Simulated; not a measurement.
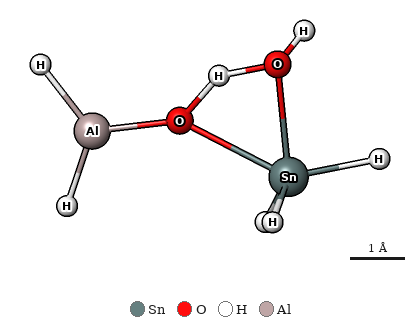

*The starting structure (ball-and-stick view, seen at a tilt). Sticks mark near contacts.*

Bond lengths as drawn: Al–H 1.59 Å, Al–O 1.72 Å, H–O 0.98 to 1.23 Å, H–Sn 1.73 to 1.76 Å and O–Sn 2.26 to 2.32 Å.

**AlSnH₇O₂: molecular dynamics (part 1 of 4)**

System: AlSnH₇O₂.
Method: RKS BLYP/def2-SVP.

It belongs to a series of runs on one base structure; here: dynamics from the highest image of the converged band.

Input:
```yaml
crystal:
  periodic: [false, false, false]
  atoms:
    - { symbol: Sn, position_ang: [0.199923, -0.059406, -0.15396] }
    - { symbol: O, position_ang: [-0.087059, 0.009536, 2.083815] }
    - { symbol: H, position_ang: [-1.003676, 0.246397, 2.331873] }
    - { symbol: H, position_ang: [1.894309, 0.257308, -0.242254] }
    - { symbol: H, position_ang: [-0.743973, 1.422291, -0.232391] }
    - { symbol: H, position_ang: [-0.445509, -1.023672, -1.458344] }
    - { symbol: O, position_ang: [0.290639, -2.038403, 1.048071] }
    - { symbol: Al, position_ang: [0.598669, -3.73296, 0.957019] }
    - { symbol: H, position_ang: [0.957718, -4.366898, -0.458436] }
    - { symbol: H, position_ang: [0.496253, -4.588735, 2.297012] }
    - { symbol: H, position_ang: [0.044905, -1.174359, 1.890297] }
basis:
  gaussian: { orbitals: def2-SVP }
hamiltonian:
  xc: blyp
md:
  timestep: 0.5
  n_steps: 200
  ensemble: nve
  temperature: 300.0
  initial_velocities: maxwell_boltzmann
  seed: 4246
```

Hardware: 2 threads of Arm Neoverse V1, 24 GiB of memory available, shared host.

Launched with:
```bash
dft run input.yaml --threads 2 --pin off --max-ram 3072MiB --backend cpu --events-out ev --progress --plain --runs-dir out
```

What the program printed:
```
Engine: dft, aarch64-unknown-linux-gnu
Functional definition: BLYP
  parameter beta = 0.0042
  parameter a = 0.04918
  parameter b = 0.132
  parameter c = 0.2533
  parameter d = 0.349
  exchange = b88_x(beta = beta)
  correlation = lyp_c(a = a, b = b, c = c, d = d)
1176 factors; their error is unknown
mean field evaluation 1: about -16616.0872 eV, gradient 8.1e1 eV
mean field evaluation 2: about -16427.5870 eV, gradient 2.5e2 eV
mean field evaluation 4: about -16628.2027 eV, gradient 1.2e1 eV
mean field evaluation 8: about -16628.6570 eV, gradient 1.3e-1 eV
mean field evaluation 16: about -16628.6231 eV, gradient 2.2e-4 eV
mean field -16628.62306203 eV, -611.0906262441 hartree, gradient 6.7e-5 eV, S^2 0.000000; 0 other end points of the search recorded, 0 dependent functions left out
the calculation of the forces begins
reference -16628.62348043 eV, -611.0906416201 hartree; 29, 29 occupied and 78, 78 virtual orbitals, 1176 factors
md step     0: t =     0.00 fs  T =   300.0 K  F+E_penalty+E_count = -16628.62306203 eV  E_kin = 0.349002 eV  conserved = -16628.27406003 eV  (27 SCF iters)
these checks for a lower state are left out or cut short: starts, cluster_reference, orbital_swaps, neighbouring_geometries, increment
1176 factors; their error is unknown
mean field -16628.62040665 eV, -611.0905286607 hartree, gradient 2.3e-5 eV, S^2 0.000000; 0 other end points of the search recorded, 0 dependent functions left out
the calculation of the forces begins
reference -16628.62082534 eV, -611.0905440472 hartree; 29, 29 occupied and 78, 78 virtual orbitals, 1176 factors
md step     1: t =     0.50 fs  T =   297.7 K  F+E_penalty+E_count = -16628.62040665 eV  E_kin = 0.346377 eV  conserved = -16628.27402943 eV  (29 SCF iters)
[... from here on the SCF iterations and repeated set-up lines of each step are left out, up to the last step ...]
md step     2: t =     1.00 fs  T =   291.3 K  F+E_penalty+E_count = -16628.61285366 eV  E_kin = 0.338902 eV  conserved = -16628.27395206 eV  (29 SCF iters)
md step     3: t =     1.50 fs  T =   281.8 K  F+E_penalty+E_count = -16628.60162980 eV  E_kin = 0.327774 eV  conserved = -16628.27385612 eV  (29 SCF iters)
md step     4: t =     2.00 fs  T =   270.3 K  F+E_penalty+E_count = -16628.58827782 eV  E_kin = 0.314508 eV  conserved = -16628.27376963 eV  (30 SCF iters)
md step     5: t =     2.50 fs  T =   258.3 K  F+E_penalty+E_count = -16628.57420364 eV  E_kin = 0.300490 eV  conserved = -16628.27371327 eV  (30 SCF iters)
md step     6: t =     3.00 fs  T =   246.4 K  F+E_penalty+E_count = -16628.56034442 eV  E_kin = 0.286649 eV  conserved = -16628.27369503 eV  (31 SCF iters)
md step     7: t =     3.50 fs  T =   235.0 K  F+E_penalty+E_count = -16628.54704106 eV  E_kin = 0.273333 eV  conserved = -16628.27370842 eV  (31 SCF iters)
md step     8: t =     4.00 fs  T =   223.8 K  F+E_penalty+E_count = -16628.53413835 eV  E_kin = 0.260404 eV  conserved = -16628.27373470 eV  (31 SCF iters)
md step     9: t =     4.50 fs  T =   212.8 K  F+E_penalty+E_count = -16628.52128010 eV  E_kin = 0.247532 eV  conserved = -16628.27374830 eV  (30 SCF iters)
md step    10: t =     5.00 fs  T =   201.6 K  F+E_penalty+E_count = -16628.50830669 eV  E_kin = 0.234580 eV  conserved = -16628.27372692 eV  (30 SCF iters)
md step    11: t =     5.50 fs  T =   190.8 K  F+E_penalty+E_count = -16628.49559320 eV  E_kin = 0.221929 eV  conserved = -16628.27366413 eV  (31 SCF iters)
md step    12: t =     6.00 fs  T =   181.0 K  F+E_penalty+E_count = -16628.48413578 eV  E_kin = 0.210557 eV  conserved = -16628.27357858 eV  (31 SCF iters)
md step    13: t =     6.50 fs  T =   173.4 K  F+E_penalty+E_count = -16628.47525978 eV  E_kin = 0.201751 eV  conserved = -16628.27350899 eV  (31 SCF iters)
md step    14: t =     7.00 fs  T =   168.9 K  F+E_penalty+E_count = -16628.47002420 eV  E_kin = 0.196528 eV  conserved = -16628.27349600 eV  (30 SCF iters)
md step    15: t =     7.50 fs  T =   167.7 K  F+E_penalty+E_count = -16628.46861472 eV  E_kin = 0.195058 eV  conserved = -16628.27355636 eV  (31 SCF iters)
md step    16: t =     8.00 fs  T =   168.8 K  F+E_penalty+E_count = -16628.47009587 eV  E_kin = 0.196424 eV  conserved = -16628.27367160 eV  (31 SCF iters)
md step    17: t =     8.50 fs  T =   171.0 K  F+E_penalty+E_count = -16628.47269320 eV  E_kin = 0.198895 eV  conserved = -16628.27379849 eV  (29 SCF iters)
md step    18: t =     9.00 fs  T =   172.4 K  F+E_penalty+E_count = -16628.47445077 eV  E_kin = 0.200558 eV  conserved = -16628.27389315 eV  (30 SCF iters)
md step    19: t =     9.50 fs  T =   171.9 K  F+E_penalty+E_count = -16628.47390580 eV  E_kin = 0.199975 eV  conserved = -16628.27393119 eV  (30 SCF iters)
md step    20: t =    10.00 fs  T =   169.0 K  F+E_penalty+E_count = -16628.47047528 eV  E_kin = 0.196563 eV  conserved = -16628.27391214 eV  (29 SCF iters)
md step    21: t =    10.50 fs  T =   163.8 K  F+E_penalty+E_count = -16628.46446505 eV  E_kin = 0.190611 eV  conserved = -16628.27385428 eV  (30 SCF iters)
md step    22: t =    11.00 fs  T =   157.3 K  F+E_penalty+E_count = -16628.45679000 eV  E_kin = 0.183007 eV  conserved = -16628.27378260 eV  (29 SCF iters)
md step    23: t =    11.50 fs  T =   150.3 K  F+E_penalty+E_count = -16628.44857790 eV  E_kin = 0.174858 eV  conserved = -16628.27372022 eV  (29 SCF iters)
md step    24: t =    12.00 fs  T =   143.7 K  F+E_penalty+E_count = -16628.44080420 eV  E_kin = 0.167122 eV  conserved = -16628.27368207 eV  (29 SCF iters)
md step    25: t =    12.50 fs  T =   137.9 K  F+E_penalty+E_count = -16628.43405877 eV  E_kin = 0.160387 eV  conserved = -16628.27367144 eV  (30 SCF iters)
md step    26: t =    13.00 fs  T =   133.1 K  F+E_penalty+E_count = -16628.42849688 eV  E_kin = 0.154817 eV  conserved = -16628.27368002 eV  (30 SCF iters)
md step    27: t =    13.50 fs  T =   129.2 K  F+E_penalty+E_count = -16628.42397712 eV  E_kin = 0.150286 eV  conserved = -16628.27369079 eV  (29 SCF iters)
md step    28: t =    14.00 fs  T =   126.1 K  F+E_penalty+E_count = -16628.42033194 eV  E_kin = 0.146646 eV  conserved = -16628.27368577 eV  (29 SCF iters)
md step    29: t =    14.50 fs  T =   123.8 K  F+E_penalty+E_count = -16628.41764173 eV  E_kin = 0.143984 eV  conserved = -16628.27365764 eV  (29 SCF iters)
md step    30: t =    15.00 fs  T =   122.7 K  F+E_penalty+E_count = -16628.41633595 eV  E_kin = 0.142717 eV  conserved = -16628.27361879 eV  (29 SCF iters)
md step    31: t =    15.50 fs  T =   123.3 K  F+E_penalty+E_count = -16628.41699168 eV  E_kin = 0.143393 eV  conserved = -16628.27359909 eV  (29 SCF iters)
md step    32: t =    16.00 fs  T =   125.7 K  F+E_penalty+E_count = -16628.41987613 eV  E_kin = 0.146248 eV  conserved = -16628.27362778 eV  (29 SCF iters)
md step    33: t =    16.50 fs  T =   129.6 K  F+E_penalty+E_count = -16628.42450211 eV  E_kin = 0.150790 eV  conserved = -16628.27371202 eV  (29 SCF iters)
md step    34: t =    17.00 fs  T =   133.8 K  F+E_penalty+E_count = -16628.42952784 eV  E_kin = 0.155701 eV  conserved = -16628.27382659 eV  (29 SCF iters)
md step    35: t =    17.50 fs  T =   136.9 K  F+E_penalty+E_count = -16628.43314327 eV  E_kin = 0.159217 eV  conserved = -16628.27392666 eV  (29 SCF iters)
md step    36: t =    18.00 fs  T =   137.3 K  F+E_penalty+E_count = -16628.43375401 eV  E_kin = 0.159781 eV  conserved = -16628.27397313 eV  (29 SCF iters)
md step    37: t =    18.50 fs  T =   134.6 K  F+E_penalty+E_count = -16628.43058746 eV  E_kin = 0.156636 eV  conserved = -16628.27395127 eV  (28 SCF iters)
md step    38: t =    19.00 fs  T =   129.0 K  F+E_penalty+E_count = -16628.42393281 eV  E_kin = 0.150059 eV  conserved = -16628.27387362 eV  (30 SCF iters)
md step    39: t =    19.50 fs  T =   121.4 K  F+E_penalty+E_count = -16628.41496309 eV  E_kin = 0.141194 eV  conserved = -16628.27376924 eV  (30 SCF iters)
md step    40: t =    20.00 fs  T =   113.1 K  F+E_penalty+E_count = -16628.40528841 eV  E_kin = 0.131618 eV  conserved = -16628.27367020 eV  (30 SCF iters)
md step    41: t =    20.50 fs  T =   105.6 K  F+E_penalty+E_count = -16628.39645037 eV  E_kin = 0.122849 eV  conserved = -16628.27360118 eV  (31 SCF iters)
md step    42: t =    21.00 fs  T =    99.7 K  F+E_penalty+E_count = -16628.38952941 eV  E_kin = 0.115956 eV  conserved = -16628.27357335 eV  (30 SCF iters)
md step    43: t =    21.50 fs  T =    95.7 K  F+E_penalty+E_count = -16628.38496581 eV  E_kin = 0.111383 eV  conserved = -16628.27358251 eV  (30 SCF iters)
md step    44: t =    22.00 fs  T =    93.7 K  F+E_penalty+E_count = -16628.38262636 eV  E_kin = 0.109015 eV  conserved = -16628.27361091 eV  (31 SCF iters)
md step    45: t =    22.50 fs  T =    93.2 K  F+E_penalty+E_count = -16628.38208530 eV  E_kin = 0.108452 eV  conserved = -16628.27363320 eV  (30 SCF iters)
md step    46: t =    23.00 fs  T =    94.0 K  F+E_penalty+E_count = -16628.38301785 eV  E_kin = 0.109390 eV  conserved = -16628.27362759 eV  (31 SCF iters)
md step    47: t =    23.50 fs  T =    96.2 K  F+E_penalty+E_count = -16628.38553069 eV  E_kin = 0.111942 eV  conserved = -16628.27358877 eV  (30 SCF iters)
md step    48: t =    24.00 fs  T =   100.3 K  F+E_penalty+E_count = -16628.39023074 eV  E_kin = 0.116695 eV  conserved = -16628.27353584 eV  (30 SCF iters)
md step    49: t =    24.50 fs  T =   106.9 K  F+E_penalty+E_count = -16628.39792223 eV  E_kin = 0.124417 eV  conserved = -16628.27350540 eV  (31 SCF iters)
md step    50: t =    25.00 fs  T =   116.5 K  F+E_penalty+E_count = -16628.40904427 eV  E_kin = 0.135513 eV  conserved = -16628.27353172 eV  (30 SCF iters)
md step    51: t =    25.50 fs  T =   128.6 K  F+E_penalty+E_count = -16628.42316999 eV  E_kin = 0.149549 eV  conserved = -16628.27362052 eV  (31 SCF iters)
md step    52: t =    26.00 fs  T =   142.0 K  F+E_penalty+E_count = -16628.43892305 eV  E_kin = 0.165179 eV  conserved = -16628.27374453 eV  (29 SCF iters)
md step    53: t =    26.50 fs  T =   155.2 K  F+E_penalty+E_count = -16628.45439829 eV  E_kin = 0.180540 eV  conserved = -16628.27385793 eV  (30 SCF iters)
md step    54: t =    27.00 fs  T =   166.7 K  F+E_penalty+E_count = -16628.46785411 eV  E_kin = 0.193931 eV  conserved = -16628.27392360 eV  (29 SCF iters)
md step    55: t =    27.50 fs  T =   175.7 K  F+E_penalty+E_count = -16628.47829055 eV  E_kin = 0.204362 eV  conserved = -16628.27392866 eV  (29 SCF iters)
md step    56: t =    28.00 fs  T =   182.0 K  F+E_penalty+E_count = -16628.48566289 eV  E_kin = 0.211778 eV  conserved = -16628.27388453 eV  (28 SCF iters)
md step    57: t =    28.50 fs  T =   186.4 K  F+E_penalty+E_count = -16628.49071504 eV  E_kin = 0.216898 eV  conserved = -16628.27381668 eV  (29 SCF iters)
md step    58: t =    29.00 fs  T =   189.8 K  F+E_penalty+E_count = -16628.49458247 eV  E_kin = 0.220829 eV  conserved = -16628.27375329 eV  (28 SCF iters)
md step    59: t =    29.50 fs  T =   193.1 K  F+E_penalty+E_count = -16628.49834575 eV  E_kin = 0.224629 eV  conserved = -16628.27371721 eV  (28 SCF iters)
md step    60: t =    30.00 fs  T =   196.8 K  F+E_penalty+E_count = -16628.50266876 eV  E_kin = 0.228947 eV  conserved = -16628.27372176 eV  (28 SCF iters)
md step    61: t =    30.50 fs  T =   201.0 K  F+E_penalty+E_count = -16628.50759377 eV  E_kin = 0.233825 eV  conserved = -16628.27376829 eV  (28 SCF iters)
md step    62: t =    31.00 fs  T =   205.2 K  F+E_penalty+E_count = -16628.51252834 eV  E_kin = 0.238682 eV  conserved = -16628.27384643 eV  (28 SCF iters)
md step    63: t =    31.50 fs  T =   208.4 K  F+E_penalty+E_count = -16628.51642722 eV  E_kin = 0.242493 eV  conserved = -16628.27393436 eV  (29 SCF iters)
md step    64: t =    32.00 fs  T =   209.9 K  F+E_penalty+E_count = -16628.51814774 eV  E_kin = 0.244144 eV  conserved = -16628.27400331 eV  (28 SCF iters)
md step    65: t =    32.50 fs  T =   208.8 K  F+E_penalty+E_count = -16628.51690427 eV  E_kin = 0.242880 eV  conserved = -16628.27402386 eV  (28 SCF iters)
md step    66: t =    33.00 fs  T =   205.2 K  F+E_penalty+E_count = -16628.51270265 eV  E_kin = 0.238726 eV  conserved = -16628.27397707 eV  (28 SCF iters)
md step    67: t =    33.50 fs  T =   200.1 K  F+E_penalty+E_count = -16628.50659683 eV  E_kin = 0.232733 eV  conserved = -16628.27386344 eV  (29 SCF iters)
md step    68: t =    34.00 fs  T =   195.1 K  F+E_penalty+E_count = -16628.50062663 eV  E_kin = 0.226915 eV  conserved = -16628.27371119 eV  (29 SCF iters)
md step    69: t =    34.50 fs  T =   192.3 K  F+E_penalty+E_count = -16628.49733426 eV  E_kin = 0.223757 eV  conserved = -16628.27357680 eV  (29 SCF iters)
md step    70: t =    35.00 fs  T =   193.7 K  F+E_penalty+E_count = -16628.49887440 eV  E_kin = 0.225345 eV  conserved = -16628.27352986 eV  (29 SCF iters)
md step    71: t =    35.50 fs  T =   199.7 K  F+E_penalty+E_count = -16628.50597592 eV  E_kin = 0.232360 eV  conserved = -16628.27361614 eV  (29 SCF iters)
md step    72: t =    36.00 fs  T =   209.3 K  F+E_penalty+E_count = -16628.51730329 eV  E_kin = 0.243485 eV  conserved = -16628.27381833 eV  (29 SCF iters)
md step    73: t =    36.50 fs  T =   219.8 K  F+E_penalty+E_count = -16628.52975047 eV  E_kin = 0.255695 eV  conserved = -16628.27405591 eV  (29 SCF iters)
md step    74: t =    37.00 fs  T =   228.2 K  F+E_penalty+E_count = -16628.53965213 eV  E_kin = 0.265421 eV  conserved = -16628.27423138 eV  (29 SCF iters)
md step    75: t =    37.50 fs  T =   232.1 K  F+E_penalty+E_count = -16628.54424139 eV  E_kin = 0.269955 eV  conserved = -16628.27428654 eV  (29 SCF iters)
md step    76: t =    38.00 fs  T =   230.7 K  F+E_penalty+E_count = -16628.54254851 eV  E_kin = 0.268326 eV  conserved = -16628.27422282 eV  (28 SCF iters)
md step    77: t =    38.50 fs  T =   224.6 K  F+E_penalty+E_count = -16628.53541477 eV  E_kin = 0.261330 eV  conserved = -16628.27408503 eV  (30 SCF iters)
md step    78: t =    39.00 fs  T =   215.7 K  F+E_penalty+E_count = -16628.52485130 eV  E_kin = 0.250923 eV  conserved = -16628.27392780 eV  (30 SCF iters)
md step    79: t =    39.50 fs  T =   205.8 K  F+E_penalty+E_count = -16628.51321890 eV  E_kin = 0.239427 eV  conserved = -16628.27379197 eV  (30 SCF iters)
md step    80: t =    40.00 fs  T =   196.8 K  F+E_penalty+E_count = -16628.50260168 eV  E_kin = 0.228908 eV  conserved = -16628.27369409 eV  (30 SCF iters)
md step    81: t =    40.50 fs  T =   189.9 K  F+E_penalty+E_count = -16628.49453432 eV  E_kin = 0.220904 eV  conserved = -16628.27363025 eV  (30 SCF iters)
md step    82: t =    41.00 fs  T =   186.1 K  F+E_penalty+E_count = -16628.49004095 eV  E_kin = 0.216454 eV  conserved = -16628.27358721 eV  (31 SCF iters)
md step    83: t =    41.50 fs  T =   185.9 K  F+E_penalty+E_count = -16628.48981864 eV  E_kin = 0.216262 eV  conserved = -16628.27355681 eV  (30 SCF iters)
md step    84: t =    42.00 fs  T =   189.8 K  F+E_penalty+E_count = -16628.49434557 eV  E_kin = 0.220799 eV  conserved = -16628.27354663 eV  (30 SCF iters)
md step    85: t =    42.50 fs  T =   197.8 K  F+E_penalty+E_count = -16628.50374731 eV  E_kin = 0.230165 eV  conserved = -16628.27358190 eV  (31 SCF iters)
md step    86: t =    43.00 fs  T =   209.5 K  F+E_penalty+E_count = -16628.51741822 eV  E_kin = 0.243729 eV  conserved = -16628.27368949 eV  (31 SCF iters)
md step    87: t =    43.50 fs  T =   223.3 K  F+E_penalty+E_count = -16628.53363648 eV  E_kin = 0.259764 eV  conserved = -16628.27387206 eV  (31 SCF iters)
md step    88: t =    44.00 fs  T =   236.8 K  F+E_penalty+E_count = -16628.54954743 eV  E_kin = 0.275455 eV  conserved = -16628.27409247 eV  (31 SCF iters)
md step    89: t =    44.50 fs  T =   247.1 K  F+E_penalty+E_count = -16628.56176295 eV  E_kin = 0.287487 eV  conserved = -16628.27427642 eV  (30 SCF iters)
md step    90: t =    45.00 fs  T =   252.0 K  F+E_penalty+E_count = -16628.56749648 eV  E_kin = 0.293152 eV  conserved = -16628.27434434 eV  (30 SCF iters)
md step    91: t =    45.50 fs  T =   250.6 K  F+E_penalty+E_count = -16628.56576897 eV  E_kin = 0.291518 eV  conserved = -16628.27425116 eV  (30 SCF iters)
md step    92: t =    46.00 fs  T =   244.2 K  F+E_penalty+E_count = -16628.55806511 eV  E_kin = 0.284045 eV  conserved = -16628.27402035 eV  (30 SCF iters)
md step    93: t =    46.50 fs  T =   235.7 K  F+E_penalty+E_count = -16628.54795060 eV  E_kin = 0.274205 eV  conserved = -16628.27374549 eV  (31 SCF iters)
md step    94: t =    47.00 fs  T =   228.7 K  F+E_penalty+E_count = -16628.53964289 eV  E_kin = 0.266094 eV  conserved = -16628.27354914 eV  (29 SCF iters)
md step    95: t =    47.50 fs  T =   225.8 K  F+E_penalty+E_count = -16628.53617121 eV  E_kin = 0.262658 eV  conserved = -16628.27351301 eV  (28 SCF iters)
md step    96: t =    48.00 fs  T =   227.4 K  F+E_penalty+E_count = -16628.53814426 eV  E_kin = 0.264514 eV  conserved = -16628.27363041 eV  (30 SCF iters)
md step    97: t =    48.50 fs  T =   232.1 K  F+E_penalty+E_count = -16628.54381158 eV  E_kin = 0.269991 eV  conserved = -16628.27382066 eV  (30 SCF iters)
md step    98: t =    49.00 fs  T =   237.5 K  F+E_penalty+E_count = -16628.55023809 eV  E_kin = 0.276252 eV  conserved = -16628.27398572 eV  (30 SCF iters)
md step    99: t =    49.50 fs  T =   241.3 K  F+E_penalty+E_count = -16628.55478070 eV  E_kin = 0.280720 eV  conserved = -16628.27406060 eV  (30 SCF iters)
md step   100: t =    50.00 fs  T =   242.5 K  F+E_penalty+E_count = -16628.55611929 eV  E_kin = 0.282091 eV  conserved = -16628.27402820 eV  (30 SCF iters)
md step   101: t =    50.50 fs  T =   241.3 K  F+E_penalty+E_count = -16628.55458088 eV  E_kin = 0.280672 eV  conserved = -16628.27390843 eV  (30 SCF iters)
md step   102: t =    51.00 fs  T =   239.1 K  F+E_penalty+E_count = -16628.55187333 eV  E_kin = 0.278130 eV  conserved = -16628.27374372 eV  (30 SCF iters)
md step   103: t =    51.50 fs  T =   238.0 K  F+E_penalty+E_count = -16628.55043894 eV  E_kin = 0.276851 eV  conserved = -16628.27358762 eV  (31 SCF iters)
md step   104: t =    52.00 fs  T =   239.9 K  F+E_penalty+E_count = -16628.55262478 eV  E_kin = 0.279135 eV  conserved = -16628.27349013 eV  (30 SCF iters)
md step   105: t =    52.50 fs  T =   246.2 K  F+E_penalty+E_count = -16628.55990820 eV  E_kin = 0.286429 eV  conserved = -16628.27347935 eV  (30 SCF iters)
```
